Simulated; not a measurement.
**Run report: Co3N2, single-point calculation**

The run: single-point calculation of Co3N2 (P-3m1, 5 atoms in the cell). Method and program: DFT, PBE, plane waves, PAW, spin-polarised.

The structure was built on a prototype by a generator; it need not be a known phase. Figures and captions count atoms from 1; the log counts them from 0 in places.

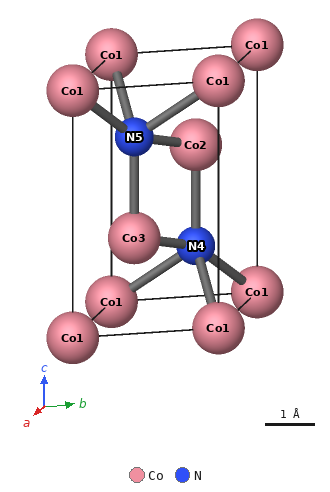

The structure as given in the input (ball-and-stick view of the cell of the calculation, seen slightly off an axis; atoms are numbered from 1 in the order of the input). Near neighbours in the crystal (not all of them lie inside the picture): Co has 6 N at 2.24 Å; Co has 4 N at 1.88 to 2.17 Å; N has 7 Co at 1.88 to 2.24 Å.

## Key numbers

```tsv
quantity	value
outcome	converged
space group (tolerance 0.01 Å)	P-3m1 (164)
electrons treated	61
free energy	−16144.2771 eV
Fermi energy	17.298 eV
gap on the k-point mesh	none (metallic)
net moment of the cell	2.23 μB
integrated absolute moment	2.35 μB
pressure	0.01 GPa
largest force (length of the vector)	0.003 eV/Å
hardware	1 thread of Intel Xeon (Sapphire Rapids), 192 GiB of memory available, shared host
wall time	46 s
peak memory	0.75 GiB
```

## Notes

Settings chosen away from the usual ones: scf.mixing.algorithm set to broyden; scf.mixing.beta set to 0.7; basis.ecutrho_ratio set to 12. The program warns: the state was not tested for a lower one.

## The input
```yaml
crystal:
  lattice:
    - [3.1391756039, 0.0, 0.0]
    - [-1.5695878019, 2.7186058199, 0.0]
    - [0.0, 0.0, 5.3064605465]
  atoms:
    - { symbol: Co, position: [0.0, 0.0, 0.0], spin: 0.72 }
    - { symbol: Co, position: [0.3333333333, 0.6666666667, 0.6577473137], spin: 0.72 }
    - { symbol: Co, position: [0.6666666667, 0.3333333333, 0.3422526863], spin: 0.72 }
    - { symbol: "N", position: [0.3333333333, 0.6666666667, 0.2490613913] }
    - { symbol: "N", position: [0.6666666667, 0.3333333333, 0.7509386087] }
basis:
  ecutwfc: 420
  ecutrho_ratio: 12
kpoints:
  mp_grid: { grid: [12, 12, 8] }
hamiltonian:
  xc: pbe
scf:
  occupations: { method: gaussian, width: 0.1 }
  mixing: { algorithm: broyden, beta: 0.7 }
output:
  forces: true
  eigenvalues: true
  stress: true
magnetization:
  spin_polarized: true
```

Launch command:
```bash
dft run input.yaml --threads 1 --pin off --max-ram 2560MiB --backend cpu --events-out ev --progress --plain --runs-dir out
```

## Output
```
Engine: dft, x86_64-unknown-linux-gnu
Pseudopotentials: kind: paw
Pseudopotential: Co, paw, valence charge 17, recommended cutoff 420 eV (normal), Co.paw
Pseudopotential: N, paw, valence charge 5, recommended cutoff 420 eV (normal), N.paw
Functional definition: PBE
  parameter kappa = 0.804
  parameter beta = 0.06672455060314922
  exchange = pbe_x(kappa = kappa, mu = beta*pi^2/3)
  correlation = pbe_c(beta = beta)
Crystal: 5 atoms, lattice volume = 45.286 Å³
Basis set: ecut = 420 eV, 881 PW (Γ), exchange–correlation on 80×80×128 points (8 copies of the dense FFT grid, shifted against one another)
Bands: 38, of which v1, the nominal top of the filled ones, is band 31 counted from 1 (30 counted from 0)
Symmetry: 12 space group operations
Space group: P-3m1 (ITA 164), of the structure as read, at distance tolerance 3.6e-5 Å
Magnetic group: BNS 164.85 (UNI 1315), of the structure as read, at distance tolerance 3.6e-5 Å
k-points: 131 of 1152
Non-local potential: Co, projectors of the file, l = 0: 3, l = 1: 2, l = 2: 3, l = 3: 1
Non-local potential: N, projectors of the file, l = 0: 2, l = 1: 2, l = 2: 1
PAW form: soft (Blöchl's): semilocal exchange-correlation on the pseudo side does not see the compensation charge
PAW one-centre angular grid: Co, 590 points (default); XC on 64 Gauss nodes
PAW one-centre angular grid: N, 110 points (default); XC on 64 Gauss nodes
Initial density: superposition of atomic densities (chi_scale 0.1, normalization cell, long waves kept (reshape's long-wave potential 0.02 eV rms))
Starting moments: Σ|m| = 2.16 μB on 3 of 5 sites
Initial wavefunctions: pseudopotential atomic-orbital guess
Functional: x = pbe(κ = 0.804, μ = 0.2195149727645171), c = pbe(β = 0.06672455060314922)
SCF iter   1: F=—  HF=-16136.050254 eV  |F-HF|=—  |Δ(HF+E_count)|=         —  Δρ=1.53e-1 (↑1.36e-1 ↓1.53e-1)  dr2=2.64e0  dr2_m=7.86e0  M=4.591 μB ∫|m|=4.606 μB  β_m=0.70  ethr=3.10e-3  ⟨swp⟩=5.5  Hψ=31373  notcnv=0
Mixer restart at iter 1: flushing history
preconditioner: auto → Kerker (q_TF=auto, 2.867 Å⁻¹)  [metal: Δε(μ)=0.001 eV  Ē_g=7.741 eV  σ=0.100 eV  W_gap=0.01  n_scr=22 (ndim 8)  ℏωp=33.6 eV  f_vac=0.000  D(μ)=6.61/eV (n_scr^D=98)]
spin=Collinear: Kerker preconditioning applied to the charge; magnetization (m = ρ↑ − ρ↓) channel mixes plain (no charge-response kernel on spin).
SCF iter   2: F=—  HF=-16138.663838 eV  |F-HF|=—  |Δ(HF+E_count)|=    2.61e0  Δρ=6.49e-2 (↑4.12e-2 ↓6.49e-2)  dr2=2.71e0  dr2_m=2.75e-1  M=3.479 μB ∫|m|=3.541 μB  β_m=1.00  ethr=3.10e-3  ⟨swp⟩=2.5  Hψ=18345  notcnv=0  defer=380  κ⁻¹=1.0e0(r=1)
SCF iter   3: F=—  HF=-16142.353807 eV  |F-HF|=—  |Δ(HF+E_count)|=    3.69e0  Δρ=4.13e-2 (↑2.49e-2 ↓4.13e-2)  dr2=5.29e-1  dr2_m=3.62e-1  M=3.096 μB ∫|m|=3.185 μB  β_m=1.00  ethr=3.10e-3  ⟨swp⟩=3.0  Hψ=19552  notcnv=0  defer=386  κ⁻¹=7.6e-2(r=2)
SCF iter   4: F=—  HF=-16143.391016 eV  |F-HF|=—  |Δ(HF+E_count)|=    1.04e0  Δρ=4.40e-2 (↑1.57e-2 ↓4.40e-2)  dr2=9.64e-1  dr2_m=1.91e-1  M=2.769 μB ∫|m|=2.870 μB  β_m=1.00  ethr=8.66e-4  ⟨swp⟩=2.5  Hψ=18270  notcnv=0  defer=423  κ⁻¹=6.7e-3(r=3)
SCF iter   5: F=—  HF=-16144.068984 eV  |F-HF|=—  |Δ(HF+E_count)|=   6.78e-1  Δρ=2.19e-2 (↑1.09e-2 ↓2.19e-2)  dr2=1.92e-1  dr2_m=8.40e-2  M=2.473 μB ∫|m|=2.583 μB  β_m=1.00  ethr=8.66e-4  ⟨swp⟩=2.3  Hψ=15979  notcnv=0  defer=424  κ⁻¹=1.2e-3(r=4)
SCF iter   6: F=—  HF=-16144.257611 eV  |F-HF|=—  |Δ(HF+E_count)|=   1.89e-1  Δρ=1.56e-2 (↑5.14e-3 ↓1.56e-2)  dr2=8.07e-2  dr2_m=2.14e-2  M=2.185 μB ∫|m|=2.297 μB  β_m=1.00  ethr=3.15e-4  ⟨swp⟩=2.4  Hψ=21667  notcnv=0  defer=429  κ⁻¹=5.7e-5(r=5)
SCF iter   7: F=—  HF=-16144.275270 eV  |F-HF|=—  |Δ(HF+E_count)|=   1.77e-2  Δρ=3.57e-3 (↑2.39e-3 ↓3.57e-3)  dr2=7.87e-3  dr2_m=1.90e-4  M=2.230 μB ∫|m|=2.341 μB  β_m=1.00  ethr=1.32e-4  ⟨swp⟩=2.0  Hψ=15145  notcnv=0  defer=435  κ⁻¹=5.6e-5(r=6)
SCF iter   8: F=—  HF=-16144.276485 eV  |F-HF|=—  |Δ(HF+E_count)|=   1.22e-3  Δρ=2.04e-3 (↑1.30e-3 ↓2.04e-3)  dr2=2.81e-3  dr2_m=2.55e-4  M=2.226 μB ∫|m|=2.336 μB  β_m=1.00  ethr=1.29e-5  ⟨swp⟩=2.4  Hψ=16953  notcnv=0  defer=435  κ⁻¹=3.6e-5(r=7)
SCF iter   9: F=—  HF=-16144.276955 eV  |F-HF|=—  |Δ(HF+E_count)|=   4.70e-4  Δρ=6.63e-4 (↑6.58e-4 ↓6.63e-4)  dr2=9.49e-4  dr2_m=4.55e-6  M=2.233 μB ∫|m|=2.342 μB  β_m=1.00  ethr=4.60e-6  ⟨swp⟩=2.0  Hψ=14317  notcnv=0  defer=435  κ⁻¹=5.3e-6(r=8)
SCF iter  10: F=—  HF=-16144.277000 eV  |F-HF|=—  |Δ(HF+E_count)|=   4.52e-5  Δρ=9.06e-4 (↑3.66e-4 ↓9.06e-4)  dr2=1.66e-4  dr2_m=1.42e-4  M=2.225 μB ∫|m|=2.334 μB  β_m=1.00  ethr=1.56e-6  ⟨swp⟩=2.1  Hψ=13808  notcnv=0  defer=435  κ⁻¹=1.7e-5(r=8)
SCF iter  11: F=—  HF=-16144.277020 eV  |F-HF|=—  |Δ(HF+E_count)|=   1.94e-5  Δρ=5.00e-4 (↑1.51e-4 ↓5.00e-4)  dr2=1.07e-4  dr2_m=1.56e-5  M=2.229 μB ∫|m|=2.338 μB  β_m=1.00  ethr=2.72e-7  ⟨swp⟩=2.0  Hψ=14154  notcnv=0  defer=435  κ⁻¹=1.5e-5(r=8)
SCF iter  12: F=—  HF=-16144.277047 eV  |F-HF|=—  |Δ(HF+E_count)|=   2.71e-5  Δρ=2.29e-4 (↑9.00e-5 ↓2.29e-4)  dr2=2.90e-5  dr2_m=2.79e-6  M=2.230 μB ∫|m|=2.339 μB  β_m=1.00  ethr=1.75e-7  ⟨swp⟩=2.0  Hψ=11922  notcnv=0  defer=435  κ⁻¹=3.7e-6(r=8)
SCF iter  13: F=—  HF=-16144.277054 eV  |F-HF|=—  |Δ(HF+E_count)|=   6.86e-6  Δρ=9.62e-5 (↑9.62e-5 ↓8.87e-5)  dr2=3.94e-6  dr2_m=2.41e-6  M=2.231 μB ∫|m|=2.340 μB  β_m=1.00  ethr=4.75e-8  ⟨swp⟩=2.0  Hψ=17696  notcnv=0  defer=435  κ⁻¹=4.0e-7(r=8)
SCF iter  14: F=—  HF=-16144.277054 eV  |F-HF|=—  |Δ(HF+E_count)|=   3.31e-7  Δρ=6.48e-5 (↑4.46e-5 ↓6.48e-5)  dr2=3.74e-6  dr2_m=8.67e-8  M=2.232 μB ∫|m|=2.341 μB  β_m=1.00  ethr=6.45e-9  ⟨swp⟩=2.3  Hψ=18034  notcnv=0  defer=435  κ⁻¹=4.9e-6(r=8)
SCF iter  15: F=—  HF=-16144.277055 eV  |F-HF|=—  |Δ(HF+E_count)|=   1.27e-6  Δρ=1.39e-5 (↑4.90e-6 ↓1.39e-5)  dr2=1.16e-7  dr2_m=1.84e-8  M=2.231 μB ∫|m|=2.340 μB  β_m=1.00  ethr=6.13e-9  ⟨swp⟩=2.0  Hψ=17741  notcnv=0  defer=435  κ⁻¹=1.0e-5(r=8)
SCF iter  16: F=—  HF=-16144.277055 eV  |F-HF|=—  |Δ(HF+E_count)|=   8.51e-8  Δρ=1.11e-5 (↑1.11e-5 ↓1.07e-5)  dr2=1.29e-7  dr2_m=3.94e-9  M=2.231 μB ∫|m|=2.340 μB  β_m=1.00  ethr=1.90e-10  ⟨swp⟩=2.0  Hψ=17393  notcnv=0  defer=435  κ⁻¹=4.9e-6(r=8)
SCF iter  17: F=—  HF=-16144.277055 eV  |F-HF|=—  |Δ(HF+E_count)|=   6.91e-9  Δρ=3.10e-6 (↑1.97e-6 ↓3.10e-6)  dr2=6.26e-9  dr2_m=6.87e-10  M=2.231 μB ∫|m|=2.340 μB  β_m=1.00  ethr=1.90e-10  ⟨swp⟩=2.1  Hψ=14397  notcnv=0  defer=435  κ⁻¹=1.4e-6(r=8)
SCF iter  18: F=-16144.277055 eV  HF=-16144.277055 eV  |F-HF|=8.26e-8  |Δ(HF+E_count)|=   5.49e-9  Δρ=9.59e-6 (↑5.75e-6 ↓9.59e-6)  dr2=9.18e-8  dr2_m=3.41e-9  M=2.231 μB ∫|m|=2.340 μB  ethr=1.03e-11  ⟨swp⟩=6.5  Hψ=37046  notcnv=0
SCF 1 converged in 18 iterations: F = -16144.277055 eV  dr2 = 9.18e-8
  greatest PAW one-centre occupation: 1.003 electrons in one spin orbital (limit 2), on the Co atom at site 0 (counted from 0), in its partial waves of l = 1
```

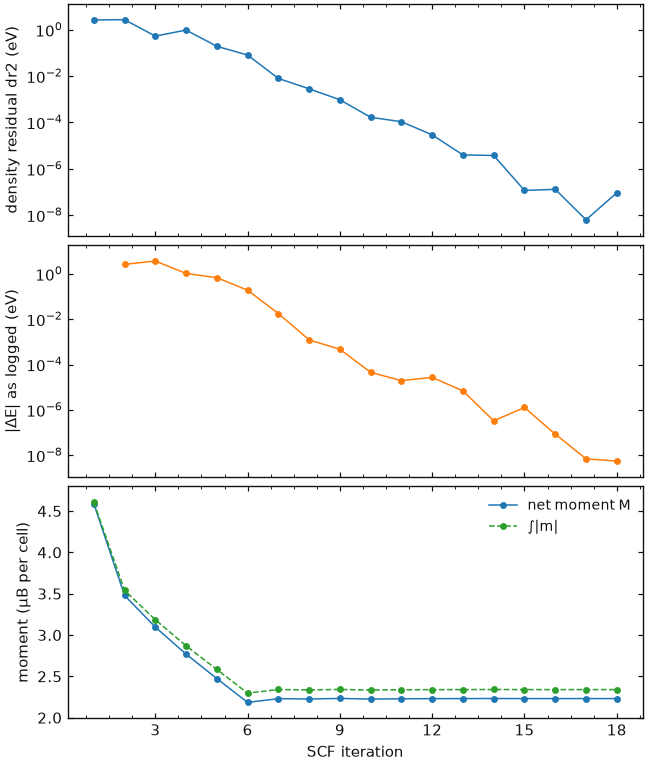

Convergence of the self-consistent field: density residual dr2, size of the energy change and magnetic moment against the SCF iteration. The residual comes down, with one marked jump up, by a factor of about 15, at step 18. The net moment goes from 4.6 to 2.2 μB per cell.

```
this state was not tested for a lower state beside it, because the mixer in use, unlike msr1, does not test its closes by its own steps (another_mixer; see scf.mixing.algorithm and scf.lower_state_search)
SCF converged after 18 iterations
Magnetization: 2.2313 μB (31.6157 up, 29.3843 down)
Absolute magnetization: 2.3474 μB (∫|ρ↑−ρ↓|, with the PAW one-centre terms)
Spin contamination: 0.1421 ħ² per cell (⟨S²⟩ above its minimum at these occupations)
Per-site moments (μB) at R_I (Å): [(1.5369367637692954, 0.925281308415187), (0.2666433460540209, 0.7749461997492513), (0.266643346054021, 0.7749461997492513), (0.06940161331063935, 0.7749461997492513), (0.06940161331063922, 0.7749461997492513)]
Free energy (F): -16144.277055 eV
Harris-Foulkes:  -16144.277055 eV  (|F-HF|=8.26e-8)
Internal energy: -16144.256623 eV  (E = F + TS)
E sigma→0 (E₀):  -16144.266839 eV
Entropy (-TS):   -0.020432 eV (-4.086 meV/atom)
Fermi energy:    17.298343 eV
--- Per-component energies (eV) ---
  E_band       = -751.999792
  E_kinetic    = 1613.411368
  E_local      = -9509.280265  (includes V_loc(G=0)·N_el)
  E_nonlocal   = 1474.921267
  E_hartree    = 3974.933047
  E_xc         = -593.205890
  E_vxc        = -763.343173  (∫ρ·V_xc dr)
  E_paw        = -4807.963830  (= ΣΔE_a)
  E_vpaw       = -1517.567819  (= ΣTr[D̂ρ^β])
  E_aug_tail   = -0.000004  (compensation charges beyond the density's cutoff)
  E_ewald      = -8297.072317
  E_smearing   = -0.020432  (= −TS)
  E_closure    = 0.000000  (closes the sum)
  Σ components = -16144.277055   (vs F -16144.277055, Δ=0.00e0)
--- Forces (eV/Å), atoms counted from 1 ---
  atom   1  Co     0.00000000    -0.00000000     0.00000000
  atom   2  Co     0.00000000     0.00000000    -0.00045255
  atom   3  Co    -0.00000000     0.00000000     0.00045255
  atom   4  N     -0.00000000     0.00000000    -0.00289110
  atom   5  N      0.00000000     0.00000000     0.00289110
  max |Σ_I F_I| component: 1.39e-17 eV/Å
--- Stress (GPa, compression-positive) ---
        0.031544      -0.000000       0.000000
       -0.000000       0.031544       0.000000
        0.000000       0.000000      -0.025791
  P = ⅓ Tr σ = 0.0124 GPa (0.124 kbar)
--- Band table (eV; the first three rows and the last of 262) ---
  k-point 0 ↑: bands = ["-78.6164", "-78.3890", "-78.3576", "-41.9880", "-41.9050", "-41.9050", "-41.7357", "-41.7357", "-41.7157", "-41.6746", "-41.6746", "-41.5885", "-0.4252", "0.9093", "9.0145", "10.8150", "10.8150", "11.0202", "11.0202", "12.1056", "13.6443", "13.6443", "14.9232", "15.2834", "15.2834", "15.7060", "15.7060", "15.8617", "15.8617", "15.9012", "18.2742", "18.5617", "19.0161", "19.0161", "19.4823", "19.4823", "22.1834", "24.6118"]
  k-point 1 ↑: bands = ["-78.6164", "-78.3891", "-78.3575", "-41.9885", "-41.9052", "-41.9052", "-41.7352", "-41.7352", "-41.7137", "-41.6749", "-41.6749", "-41.5899", "-0.3811", "0.8499", "9.0651", "10.7399", "10.7399", "11.1011", "11.1011", "12.0157", "13.6935", "13.6935", "14.9573", "15.1633", "15.1633", "15.5459", "15.5459", "15.8851", "16.0835", "16.0835", "18.1924", "18.8337", "19.0363", "19.0363", "19.4841", "19.4841", "22.0935", "24.5901"]
  k-point 2 ↑: bands = ["-78.6163", "-78.3894", "-78.3572", "-41.9898", "-41.9054", "-41.9054", "-41.7341", "-41.7341", "-41.7088", "-41.6758", "-41.6758", "-41.5936", "-0.2532", "0.6855", "9.1975", "10.6339", "10.6339", "11.2221", "11.2221", "11.7926", "13.8321", "13.8321", "14.9045", "14.9045", "15.0549", "15.3835", "15.3835", "15.8283", "16.3440", "16.3440", "18.1819", "19.0831", "19.0831", "19.3508", "19.4909", "19.4909", "21.8321", "24.5413"]
  k-point 130 ↓: bands = ["-78.0337", "-78.0337", "-76.7512", "-41.4608", "-41.4423", "-41.4423", "-41.3714", "-41.2601", "-41.2601", "-40.1827", "-40.1827", "-39.9759", "1.4680", "1.4680", "10.1625", "10.1625", "10.2072", "11.0042", "11.8350", "11.8350", "13.6464", "14.8434", "15.0207", "15.0551", "15.0551", "16.1981", "16.1981", "16.8836", "16.9133", "16.9133", "17.8144", "17.8144", "17.9817", "18.8702", "18.8702", "24.1738", "24.1738", "24.8465"]
```

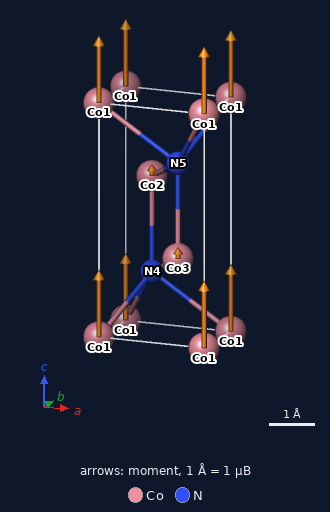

Magnetic moments of the sites as orange arrows (ball-and-stick view of the cell of the calculation, seen slightly off an axis; atoms are numbered from 1 in the order of the input); small moments hardly show. The run is collinear, so the axis drawn is arbitrary. Site moments: Co1 (1.54 μB); Co2, Co3 (0.27 μB); N4, N5 (0.07 μB). They are counted near the atoms and needn't add up to the moment of the cell.

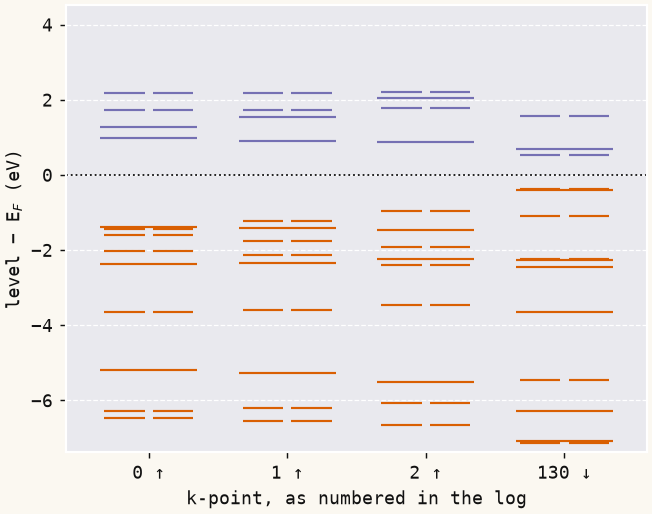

Kohn–Sham levels near the Fermi level (dotted) at the few k-points that the log prints; levels within 0.02 eV of each other stand side by side. The system is metallic on the full mesh.
